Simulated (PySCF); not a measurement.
# isopropyldifluoroborane (C3H7BF2): core binding energies at several levels of theory

How much do the core binding energies of isopropyldifluoroborane (C3H7BF2) (`CC(C)B(F)F`) depend on the level of theory, and what does each level cost?

Programs: PySCF 2.14.0, with density-fitted response routines of our own. Each step states its level of theory. These are calculated values for one molecule in the gas phase, unless marked as measured. Atoms count from 0, in the outputs and in this text.

### Step 1. The starting structure

13 atoms, charge 0, multiplicity 1; geometry from: GFN2-xTB. The atoms were then displaced at random by about 0.01 Å, so the start is not that level's minimum.

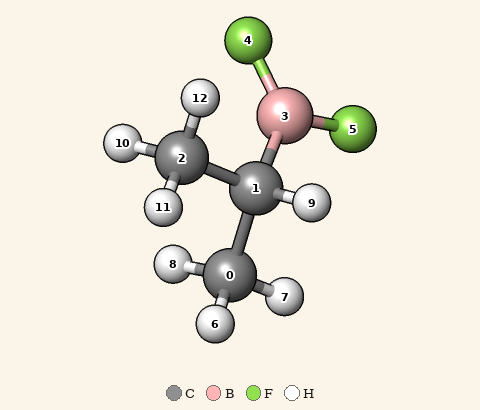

As it starts; carbon grey, boron pink, fluorine green, hydrogen white, atoms numbered; sticks join atoms by distance.

### Step 2. Optimising the geometry at PBE0-D3(BJ)/def2-SVP

Job settings and geometry (Å):

```
{"job": {"xc": "PBE0", "basis": "def2-SVP", "d3": "d3bj", "grid": 1, "shake": 0.01, "kind": "geom"}, "charge": 0, "multiplicity": 1}
C     -0.822480    -1.101330     0.358490
C     -0.030180    -0.020050    -0.408170
C      1.411080    -0.029260     0.064450
B     -0.678530     1.413470    -0.295920
F     -0.134320     2.467860     0.214340
F     -1.944030     1.643200    -0.719550
H     -0.396780    -2.062790     0.205770
H     -1.856000    -1.086000    -0.002260
H     -0.847660    -0.851960     1.439100
H     -0.038460    -0.310770    -1.453680
H      1.476720     0.240600     1.133490
H      1.868540    -1.016590    -0.045580
H      1.997930     0.696750    -0.500790
```

On the command line:

```console
$ OMP_NUM_THREADS=1 python probes_run.py task.json out
```

This one command runs all jobs of the session in turn.

The log of the run:

```text
step   0  E = -342.57901552  max force = 0.041882
step   1  E = -342.58231054  max force = 0.020454
step   2  E = -342.58326065  max force = 0.011594
step   3  E = -342.58428147  max force = 0.005705
step   4  E = -342.58438181  max force = 0.002822
step   5  E = -342.58445964  max force = 0.000763
step   6  E = -342.58448932  max force = 0.000473
step   7  E = -342.58450784  max force = 0.000814
step   8  E = -342.58453322  max force = 0.001102
step   9  E = -342.58455594  max force = 0.000772
step  10  E = -342.58456976  max force = 0.000218
optimisation converged
```

It took 55 s on 1 thread of Arm Neoverse V1, shared host; peak memory 0.52 GiB.

Relaxation path:

| step | energy from step 0 (eV) | largest force component (eV/Å) |
| --- | --- | --- |
| 0 | 0.0000 | 2.1537 |
| 1 | -0.0897 | 1.0518 |
| 2 | -0.1155 | 0.5962 |
| 3 | -0.1433 | 0.2934 |
| 4 | -0.1460 | 0.1451 |
| 5 | -0.1481 | 0.0392 |
| 6 | -0.1489 | 0.0243 |
| 7 | -0.1495 | 0.0419 |
| 8 | -0.1501 | 0.0567 |
| 9 | -0.1508 | 0.0397 |
| 10 | -0.1511 | 0.0112 |

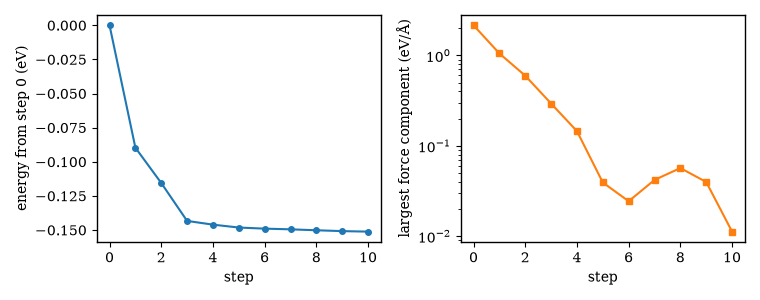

Energy and largest force along the relaxation.

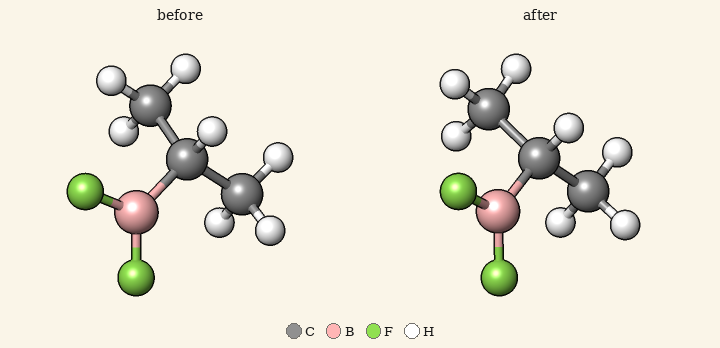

The geometry before (left) and after (right).

Distances of close pairs at the start and the end, largest changes first:

| bond | before (Å) | after (Å) | change (Å) |
| --- | --- | --- | --- |
| C0–H6 | 1.063 | 1.102 | +0.039 |
| B3–F5 | 1.354 | 1.323 | -0.031 |
| B3–F4 | 1.292 | 1.322 | +0.030 |
| C1–H9 | 1.085 | 1.107 | +0.022 |
| C1–B3 | 1.577 | 1.565 | -0.012 |
| C2–H12 | 1.091 | 1.101 | +0.009 |
| C0–C1 | 1.544 | 1.536 | -0.009 |
| C2–H11 | 1.094 | 1.102 | +0.008 |

The final coordinates are the input of the step that follows.

| at the end point | value |
| --- | --- |
| point group (found at 0.08 Å tolerance) | C1 |
| rotational constants (GHz, main isotopes) | 4.592, 2.820, 1.975 |
| dipole moment (D) | 1.55 |

### Step 3. Core-electron binding energies: SCAN, X2C

Job settings and geometry (Å):

```
{"job": {"kind": "xps"}, "charge": 0, "multiplicity": 1}
C     -1.010537    -0.919381     0.335489
C      0.038767    -0.065746    -0.391541
C      1.411644    -0.145040     0.266770
B     -0.501265     1.396969    -0.528229
F      0.095777     2.438557     0.025417
F     -1.612680     1.656829    -1.197318
H     -0.693351    -1.973145     0.385894
H     -1.986889    -0.884500    -0.170436
H     -1.156947    -0.573974     1.372245
H      0.111070    -0.449611    -1.427691
H      1.382289     0.242826     1.297427
H      1.770789    -1.185320     0.314678
H      2.163418     0.443679    -0.280540
```

With the program's defaults for keys left out, this is: delta-SCF UKS SCAN, pcX-2 on the ionised atom, pcseg-1 elsewhere, spin-free X2C.

The log of the run:

```text
ground state, core basis on atom 0 (C), 150 functions
  cycle   1  E = -343.15647075  |g| = 6.91e-01
  cycle   2  E = -343.04840173  |g| = 1.04e+00
  cycle   3  E = -343.25226687  |g| = 8.56e-02
  cycle   4  E = -343.25352071  |g| = 3.62e-02
  cycle   5  E = -343.25380634  |g| = 7.75e-03
  cycle   6  E = -343.25381743  |g| = 2.20e-03
  cycle   7  E = -343.25381885  |g| = 1.08e-03
  cycle   8  E = -343.25381973  |g| = 3.42e-04
  E(ground) = -343.25205228 Eh
hole in C 1s of atom 0
  cycle   1  E = -332.00538272  |g| = 1.50e+00
  cycle   2  E = -331.44621543  |g| = 1.75e+00
  cycle   3  E = -332.52602935  |g| = 3.10e-01
  cycle   4  E = -332.56014682  |g| = 9.71e-02
  cycle   5  E = -332.56275719  |g| = 5.03e-02
  cycle   6  E = -332.56352960  |g| = 1.46e-02
  cycle   7  E = -332.56359292  |g| = 7.57e-03
  cycle   8  E = -332.56361786  |g| = 2.40e-03
  cycle   9  E = -332.56362072  |g| = 1.29e-03
  cycle  10  E = -332.56362153  |g| = 6.19e-04
  cycle  11  E = -332.56362117  |g| = 8.68e-05
  E(ion) = -332.56121340 Eh   <S^2> = 0.7685   hole on atom = 1.000   binding energy = 290.913 eV
ground state, core basis on atom 1 (C), 150 functions
  cycle   1  E = -343.25475387  |g| = 5.92e-02
  cycle   2  E = -343.25470269  |g| = 2.51e-02
  cycle   3  E = -343.25475318  |g| = 2.05e-02
  cycle   4  E = -343.25485683  |g| = 1.88e-03
  cycle   5  E = -343.25485841  |g| = 5.76e-04
  cycle   6  E = -343.25485951  |g| = 8.93e-05
  E(ground) = -343.25325139 Eh
hole in C 1s of atom 1
  cycle   1  E = -332.00693963  |g| = 1.51e+00
  cycle   2  E = -331.28057930  |g| = 1.89e+00
  cycle   3  E = -332.51674050  |g| = 3.82e-01
  cycle   4  E = -332.55630293  |g| = 2.23e-01
  cycle   5  E = -332.57094150  |g| = 5.35e-02
  cycle   6  E = -332.57185981  |g| = 9.14e-03
  cycle   7  E = -332.57189301  |g| = 6.39e-03
  cycle   8  E = -332.57191228  |g| = 2.52e-03
  cycle   9  E = -332.57191602  |g| = 1.53e-03
  cycle  10  E = -332.57191701  |g| = 6.31e-04
  cycle  11  E = -332.57191725  |g| = 1.08e-04
  E(ion) = -332.56928910 Eh   <S^2> = 0.7685   hole on atom = 1.000   binding energy = 290.725 eV
ground state, core basis on atom 3 (B), 150 functions
  cycle   1  E = -343.25547912  |g| = 6.02e-02
  cycle   2  E = -343.25514522  |g| = 6.36e-02
  cycle   3  E = -343.25577557  |g| = 1.93e-02
  cycle   4  E = -343.25582796  |g| = 4.74e-03
  cycle   5  E = -343.25583242  |g| = 9.67e-04
  cycle   6  E = -343.25583513  |g| = 2.19e-04
  E(ground) = -343.25530516 Eh
hole in B 1s of atom 3
  cycle   1  E = -335.55543381  |g| = 1.17e+00
  cycle   2  E = -333.79494258  |g| = 1.94e+00
  cycle   3  E = -335.79411052  |g| = 4.76e-01
  cycle   4  E = -335.90675695  |g| = 2.13e-01
  cycle   5  E = -335.92501663  |g| = 1.05e-01
  cycle   6  E = -335.92858005  |g| = 4.86e-02
  cycle   7  E = -335.92946305  |g| = 1.10e-02
  cycle   8  E = -335.92947388  |g| = 1.10e-02
  cycle   9  E = -335.92951530  |g| = 2.33e-03
  cycle  10  E = -335.92951825  |g| = 8.92e-04
  cycle  11  E = -335.92951898  |g| = 4.26e-04
  E(ion) = -335.93186374 Eh   <S^2> = 0.7737   hole on atom = 1.000   binding energy = 199.281 eV
ground state, core basis on atom 4 (F), 150 functions
  cycle   1  E = -343.29819702  |g| = 1.25e-01
  cycle   2  E = -343.29725026  |g| = 1.01e-01
  cycle   3  E = -343.29799623  |g| = 6.69e-02
  cycle   4  E = -343.29858560  |g| = 5.20e-03
  cycle   5  E = -343.29858936  |g| = 1.02e-03
  cycle   6  E = -343.29859177  |g| = 2.32e-04
  E(ground) = -343.29924682 Eh
hole in F 1s of atom 4
  cycle   1  E = -316.93156609  |g| = 2.58e+00
  cycle   2  E = -316.90224763  |g| = 2.10e+00
  cycle   3  E = -317.75233350  |g| = 4.18e-01
  cycle   4  E = -317.75704014  |g| = 3.89e-01
  cycle   5  E = -317.80683661  |g| = 4.65e-02
  cycle   6  E = -317.80731292  |g| = 2.86e-02
  cycle   7  E = -317.80773825  |g| = 3.05e-03
  cycle   8  E = -317.80774182  |g| = 1.42e-03
  cycle   9  E = -317.80774256  |g| = 4.57e-04
  E(ion) = -317.81529210 Eh   <S^2> = 0.7566   hole on atom = 1.000   binding energy = 693.454 eV
```

Run time: 31 s. Hardware: 1 thread of Arm Neoverse V1, shared host; peak memory 0.53 GiB.

The holes in one table. −ε is the ground-state orbital energy:

| hole | stands for | environment | ΔSCF (eV) | −ε (eV) | ⟨S²⟩ |
| --- | --- | --- | --- | --- | --- |
| C1s on C0 | C0, C2 | methyl carbon | 290.91 | 273.7 | 0.769 |
| C1s on C1 | C1 | sp3 CH bonded to B | 290.73 | 273.7 | 0.769 |
| B1s on B3 | B3 | boron bonded to C, 2 F | 199.28 | 182.6 | 0.774 |
| F1s on F4 | F4, F5 | fluorine bonded to B | 693.45 | 667.1 | 0.757 |

Each hole run stands for the others of its class of like atoms.

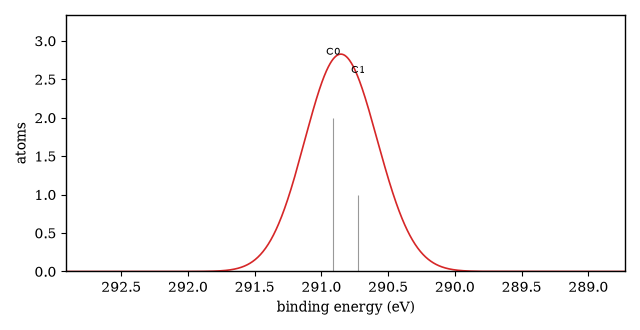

The C1s photoelectron lines, weighted by the number of atoms. Lines are broadened to a width of 0.60 eV (Gaussian).

### Step 4. Core-electron binding energies: B3LYP, X2C

The job, as its differences from that of step 3:

```diff
@@ -1,2 +1,2 @@
-{"job": {"kind": "xps"}, "charge": 0, "multiplicity": 1}
+{"job": {"kind": "xps", "xc": "B3LYP"}, "charge": 0, "multiplicity": 1}
 C     -1.010537    -0.919381     0.335489
```

Method: delta-SCF UKS B3LYP, pcX-2 on the ionised atom, pcseg-1 elsewhere, spin-free X2C.

The log of the run:

```text
ground state, core basis on atom 0 (C), 150 functions
  cycle   1  E = -343.30359894  |g| = 6.34e-01
  cycle   2  E = -343.23983300  |g| = 8.97e-01
  cycle   3  E = -343.38211521  |g| = 5.55e-02
  cycle   4  E = -343.38259483  |g| = 2.90e-02
  cycle   5  E = -343.38278161  |g| = 3.97e-03
  cycle   6  E = -343.38278543  |g| = 8.25e-04
  cycle   7  E = -343.38278760  |g| = 3.27e-04
  E(ground) = -343.38319322 Eh
hole in C 1s of atom 0
  cycle   1  E = -332.13737381  |g| = 1.51e+00
  cycle   2  E = -331.69564737  |g| = 1.68e+00
  cycle   3  E = -332.66222712  |g| = 2.52e-01
  cycle   4  E = -332.68631264  |g| = 5.90e-02
  cycle   5  E = -332.68754581  |g| = 2.49e-02
  cycle   6  E = -332.68777548  |g| = 6.02e-03
  cycle   7  E = -332.68778923  |g| = 2.54e-03
  cycle   8  E = -332.68779339  |g| = 8.87e-04
  cycle   9  E = -332.68779406  |g| = 4.97e-04
  E(ion) = -332.68818236 Eh   <S^2> = 0.7600   hole on atom = 1.000   binding energy = 291.026 eV
ground state, core basis on atom 1 (C), 150 functions
  cycle   1  E = -343.38320076  |g| = 4.19e-02
  cycle   2  E = -343.38318115  |g| = 1.56e-02
  cycle   3  E = -343.38318905  |g| = 1.46e-02
  cycle   4  E = -343.38323583  |g| = 1.52e-03
  cycle   5  E = -343.38323841  |g| = 1.64e-04
  E(ground) = -343.38361434 Eh
hole in C 1s of atom 1
  cycle   1  E = -332.13976265  |g| = 1.52e+00
  cycle   2  E = -331.57100079  |g| = 1.79e+00
  cycle   3  E = -332.66172721  |g| = 3.01e-01
  cycle   4  E = -332.68981720  |g| = 1.47e-01
  cycle   5  E = -332.69631877  |g| = 3.14e-02
  cycle   6  E = -332.69666830  |g| = 5.07e-03
  cycle   7  E = -332.69668142  |g| = 2.01e-03
  cycle   8  E = -332.69668452  |g| = 7.75e-04
  cycle   9  E = -332.69668493  |g| = 3.96e-04
  E(ion) = -332.69705181 Eh   <S^2> = 0.7595   hole on atom = 1.000   binding energy = 290.796 eV
ground state, core basis on atom 3 (B), 150 functions
  cycle   1  E = -343.38684506  |g| = 3.97e-02
  cycle   2  E = -343.38682789  |g| = 2.89e-02
  cycle   3  E = -343.38695912  |g| = 1.23e-02
  cycle   4  E = -343.38698156  |g| = 2.64e-03
  cycle   5  E = -343.38698294  |g| = 5.61e-04
  cycle   6  E = -343.38698263  |g| = 7.95e-05
  E(ground) = -343.38695775 Eh
hole in B 1s of atom 3
  cycle   1  E = -335.67235075  |g| = 1.17e+00
  cycle   2  E = -334.29157731  |g| = 1.82e+00
  cycle   3  E = -335.93710049  |g| = 4.39e-01
  cycle   4  E = -336.03141916  |g| = 1.81e-01
  cycle   5  E = -336.04573610  |g| = 7.17e-02
  cycle   6  E = -336.04748919  |g| = 3.56e-02
  cycle   7  E = -336.04792527  |g| = 4.99e-03
  cycle   8  E = -336.04793252  |g| = 4.05e-03
  cycle   9  E = -336.04793906  |g| = 9.18e-04
  cycle  10  E = -336.04793944  |g| = 3.37e-04
  E(ion) = -336.04789764 Eh   <S^2> = 0.7600   hole on atom = 1.000   binding energy = 199.706 eV
ground state, core basis on atom 4 (F), 150 functions
  cycle   1  E = -343.43367995  |g| = 8.63e-02
  cycle   2  E = -343.43340208  |g| = 5.93e-02
  cycle   3  E = -343.43367755  |g| = 3.97e-02
  cycle   4  E = -343.43389724  |g| = 2.69e-03
  cycle   5  E = -343.43389890  |g| = 3.33e-04
  E(ground) = -343.43387218 Eh
hole in F 1s of atom 4
  cycle   1  E = -317.07513556  |g| = 2.60e+00
  cycle   2  E = -317.14538866  |g| = 2.06e+00
  cycle   3  E = -317.93097483  |g| = 3.22e-01
  cycle   4  E = -317.93554959  |g| = 2.72e-01
  cycle   5  E = -317.95987212  |g| = 2.23e-02
  cycle   6  E = -317.95999799  |g| = 1.25e-02
  cycle   7  E = -317.96007537  |g| = 1.07e-03
  cycle   8  E = -317.96007561  |g| = 4.04e-04
  E(ion) = -317.95999861 Eh   <S^2> = 0.7543   hole on atom = 1.000   binding energy = 693.179 eV
```

It took 31 s on 1 thread of Arm Neoverse V1, shared host; peak memory 0.61 GiB.

Binding energies by hole, beside the orbital energy of the ground state; the difference holds orbital relaxation and, for a density functional, its self-interaction error:

| hole | stands for | environment | ΔSCF (eV) | −ε (eV) | ⟨S²⟩ |
| --- | --- | --- | --- | --- | --- |
| C1s on C0 | C0, C2 | methyl carbon | 291.03 | 277.1 | 0.760 |
| C1s on C1 | C1 | sp3 CH bonded to B | 290.80 | 277.0 | 0.760 |
| B1s on B3 | B3 | boron bonded to C, 2 F | 199.71 | 186.2 | 0.760 |
| F1s on F4 | F4, F5 | fluorine bonded to B | 693.18 | 672.6 | 0.754 |

Each hole run stands for the others of its class of like atoms.

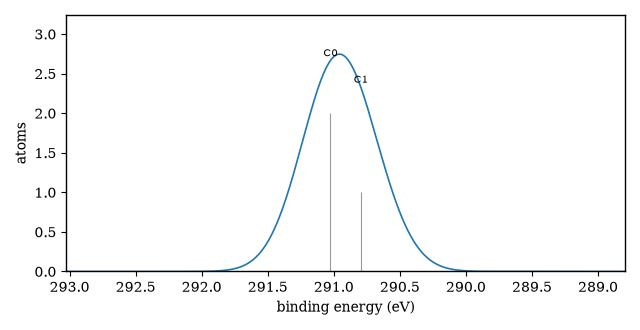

The C1s photoelectron lines, weighted by the number of atoms. Lines are broadened to a width of 0.60 eV (Gaussian).

### Step 5. X-ray photoelectron lines: PBE0, X2C

The job, as its differences from that of step 4:

```diff
@@ -1,2 +1,2 @@
-{"job": {"kind": "xps", "xc": "B3LYP"}, "charge": 0, "multiplicity": 1}
+{"job": {"kind": "xps", "xc": "PBE0"}, "charge": 0, "multiplicity": 1}
 C     -1.010537    -0.919381     0.335489
```

With the program's defaults for keys left out, this is: delta-SCF UKS PBE0, pcX-2 on the ionised atom, pcseg-1 elsewhere, spin-free X2C.

The log of the run:

```text
ground state, core basis on atom 0 (C), 150 functions
  cycle   1  E = -342.93299677  |g| = 5.71e-01
  cycle   2  E = -342.89912701  |g| = 7.48e-01
  cycle   3  E = -342.99609525  |g| = 4.64e-02
  cycle   4  E = -342.99641313  |g| = 2.48e-02
  cycle   5  E = -342.99655321  |g| = 3.28e-03
  cycle   6  E = -342.99655695  |g| = 6.23e-04
  cycle   7  E = -342.99655703  |g| = 2.54e-04
  E(ground) = -342.99693022 Eh
hole in C 1s of atom 0
  cycle   1  E = -331.77254921  |g| = 1.51e+00
  cycle   2  E = -331.45841208  |g| = 1.56e+00
  cycle   3  E = -332.29852288  |g| = 2.41e-01
  cycle   4  E = -332.32095821  |g| = 5.08e-02
  cycle   5  E = -332.32191004  |g| = 2.06e-02
  cycle   6  E = -332.32207473  |g| = 5.29e-03
  cycle   7  E = -332.32208733  |g| = 2.50e-03
  cycle   8  E = -332.32209222  |g| = 9.31e-04
  cycle   9  E = -332.32209324  |g| = 4.05e-04
  E(ion) = -332.32245069 Eh   <S^2> = 0.7632   hole on atom = 1.000   binding energy = 290.467 eV
ground state, core basis on atom 1 (C), 150 functions
  cycle   1  E = -342.99785847  |g| = 5.83e-02
  cycle   2  E = -342.99784983  |g| = 1.46e-02
  cycle   3  E = -342.99784786  |g| = 1.51e-02
  cycle   4  E = -342.99789822  |g| = 1.29e-03
  cycle   5  E = -342.99789978  |g| = 1.27e-04
  E(ground) = -342.99821678 Eh
hole in C 1s of atom 1
  cycle   1  E = -331.77330062  |g| = 1.52e+00
  cycle   2  E = -331.34029493  |g| = 1.67e+00
  cycle   3  E = -332.29640886  |g| = 2.88e-01
  cycle   4  E = -332.32379101  |g| = 1.25e-01
  cycle   5  E = -332.32854426  |g| = 2.74e-02
  cycle   6  E = -332.32881717  |g| = 4.28e-03
  cycle   7  E = -332.32882851  |g| = 1.97e-03
  cycle   8  E = -332.32883223  |g| = 8.26e-04
  cycle   9  E = -332.32883269  |g| = 3.45e-04
  E(ion) = -332.32914122 Eh   <S^2> = 0.7626   hole on atom = 1.000   binding energy = 290.320 eV
ground state, core basis on atom 3 (B), 150 functions
  cycle   1  E = -343.00067077  |g| = 5.12e-02
  cycle   2  E = -343.00067050  |g| = 2.80e-02
  cycle   3  E = -343.00078313  |g| = 1.52e-02
  cycle   4  E = -343.00082400  |g| = 2.20e-03
  cycle   5  E = -343.00082610  |g| = 4.65e-04
  E(ground) = -343.00081273 Eh
hole in B 1s of atom 3
  cycle   1  E = -335.31325213  |g| = 1.17e+00
  cycle   2  E = -334.28594342  |g| = 1.66e+00
  cycle   3  E = -335.59528477  |g| = 4.05e-01
  cycle   4  E = -335.67606013  |g| = 1.48e-01
  cycle   5  E = -335.68609095  |g| = 5.52e-02
  cycle   6  E = -335.68718902  |g| = 2.78e-02
  cycle   7  E = -335.68745665  |g| = 4.17e-03
  cycle   8  E = -335.68746503  |g| = 3.10e-03
  cycle   9  E = -335.68746898  |g| = 1.01e-03
  cycle  10  E = -335.68747097  |g| = 3.69e-04
  E(ion) = -335.68744195 Eh   <S^2> = 0.7655   hole on atom = 1.000   binding energy = 199.007 eV
ground state, core basis on atom 4 (F), 150 functions
  cycle   1  E = -343.04807675  |g| = 1.12e-01
  cycle   2  E = -343.04788983  |g| = 5.17e-02
  cycle   3  E = -343.04793291  |g| = 4.89e-02
  cycle   4  E = -343.04827074  |g| = 1.93e-03
  cycle   5  E = -343.04827169  |g| = 2.73e-04
  E(ground) = -343.04829989 Eh
hole in F 1s of atom 4
  cycle   1  E = -316.70927558  |g| = 2.60e+00
  cycle   2  E = -316.87124036  |g| = 1.95e+00
  cycle   3  E = -317.57466265  |g| = 2.88e-01
  cycle   4  E = -317.58061078  |g| = 2.26e-01
  cycle   5  E = -317.59739953  |g| = 1.80e-02
  cycle   6  E = -317.59748324  |g| = 9.70e-03
  cycle   7  E = -317.59753001  |g| = 9.71e-04
  cycle   8  E = -317.59753014  |g| = 3.60e-04
  E(ion) = -317.59747652 Eh   <S^2> = 0.7549   hole on atom = 1.000   binding energy = 692.552 eV
```

It took 31 s on 1 thread of Arm Neoverse V1, shared host; peak memory 0.58 GiB.

Binding energies by hole, beside the orbital energy of the ground state; the difference holds orbital relaxation and, for a density functional, its self-interaction error:

| hole | stands for | environment | ΔSCF (eV) | −ε (eV) | ⟨S²⟩ |
| --- | --- | --- | --- | --- | --- |
| C1s on C0 | C0, C2 | methyl carbon | 290.47 | 278.4 | 0.763 |
| C1s on C1 | C1 | sp3 CH bonded to B | 290.32 | 278.5 | 0.763 |
| B1s on B3 | B3 | boron bonded to C, 2 F | 199.01 | 187.1 | 0.765 |
| F1s on F4 | F4, F5 | fluorine bonded to B | 692.55 | 674.9 | 0.755 |

Each hole run stands for the others of its class of like atoms.

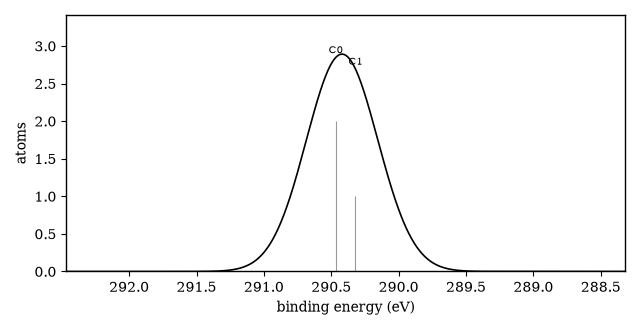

The C1s photoelectron lines, weighted by the number of atoms. Lines are broadened to a width of 0.60 eV (Gaussian).

[end of part 1 of 3]
